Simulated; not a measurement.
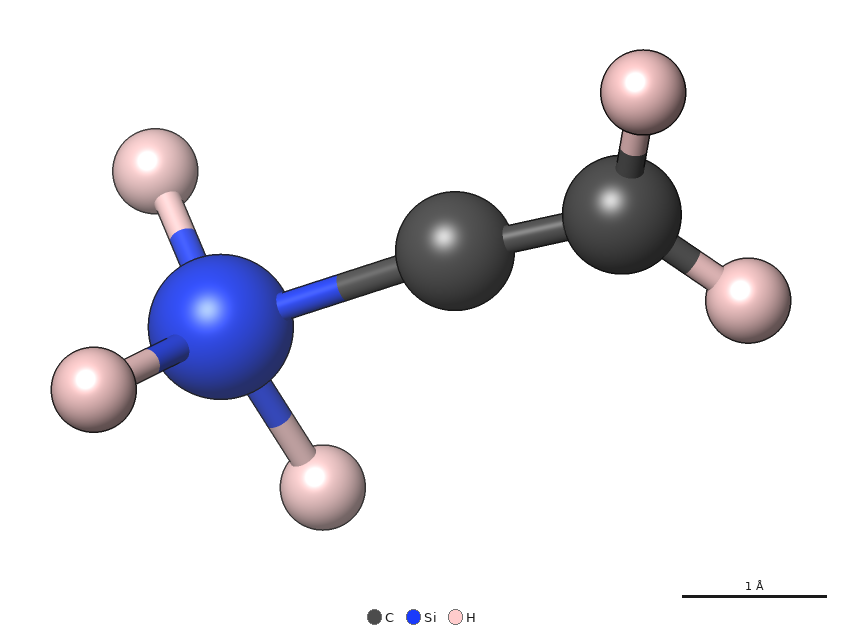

State: charge +1, singlet. The computed structure is the end point of a PBE0-D4/def2-TZVP optimisation. No frequency run is at hand to confirm it as a minimum.

**Give the formula.**

C2H5Si(+), 8 atoms: 2 carbon, 5 hydrogen and 1 silicon.

**How many atoms are distinct by symmetry?**

7: 1 C, 1 C, 1 Si, 1 H, 1 H, 2 H, 1 H.

**Count the bonded pairs by element.**

3 Si–H, 2 C–H, 1 C–C, 1 C–Si. Sticks follow a distance rule.

**Which point group does it belong to?**

Cs.

Run time: the PBE0-D4/def2-TZVP run behind this (8 atoms in its input) took 20 s of wall time on 2 threads of Arm Neoverse V1. The host was shared, so the time is rough. The program was a development build.
